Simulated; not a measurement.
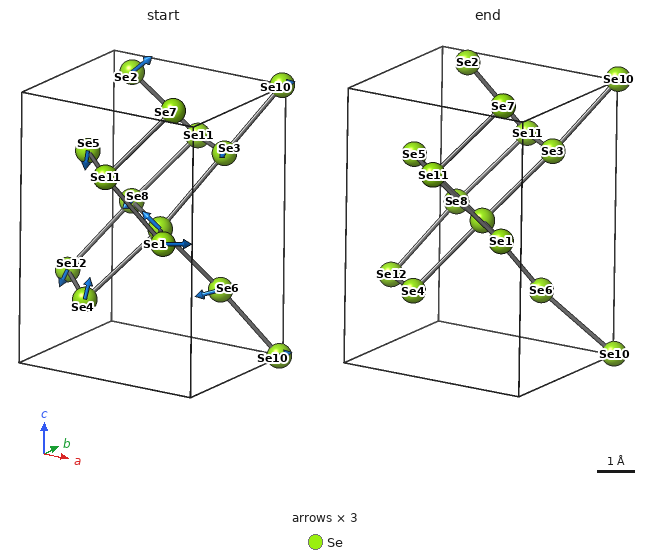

The structure of solid Se (a generated structure, set up in P1) (coarse preliminary run) before (left) and after (right) a relaxation, at one scale. The blue arrows give the displacements (the part carried along by the change of the cell is left out), magnified 3 times.

The picture is a ball-and-stick view of the cell of the calculation, seen slightly off an axis.

Level of theory: DFT PBE, scalar-relativistic, plane waves, PAW. Settings: plane-wave cutoff 420 eV; k-point mesh 4 × 4 × 4; occupations gaussian; smearing width 0.2 eV; no spin polarisation; cell and atoms relaxed; force threshold 0.025 eV/Å; at most 60 steps.

> Describe what moved and what it gained.

The run was cut off at its time limit before the relaxation converged, so the last structure is only a point on the way. The atom that moves furthest relative to the cell is a Se atom (0.27 Å along [1 1 0]). Cell: a 6.155 → 6.181 Å (+0.4 %), b 6.447 → 6.379 Å (−1.1 %), c 7.541 → 7.652 Å (+1.5 %), α 88.5° → 88.2°, β 92.3° → 91.9°, γ 106.9° → 105.1°. Volume +1.8 %. Among the contacts that change: Se–Se 3.581 → 3.128 Å, Se–Se 3.324 → 3.652 Å, Se–Se 3.024 → 2.712 Å, Se–Se 2.470 → 2.690 Å. Bond angles that change, for instance: Se–Se–Se 164.0° → 175.7°, Se–Se–Se 104.5° → 94.3°, Se–Se–Se 77.8° → 87.9°. The space group stays P1 (No. 1). The energy falls by 68.9 meV per atom in 2 geometry steps. The largest force component goes from 1.1 to 0.17 eV/Å. Pressure: 2.89 GPa at the start and 0.49 GPa at the end.

Time and hardware: the PBE cell relaxation behind this (12 atoms in its input) was stopped at its time limit after 9.5 min of wall time on one thread of Arm Neoverse V1, with a peak memory of 1 GiB. Launch command: `dft run input.yaml --threads 1 --pin off --max-ram 2560MiB --backend cpu --events-out ev --progress --plain --runs-dir out`. The host was shared, so the time is rough. The program was a development build.
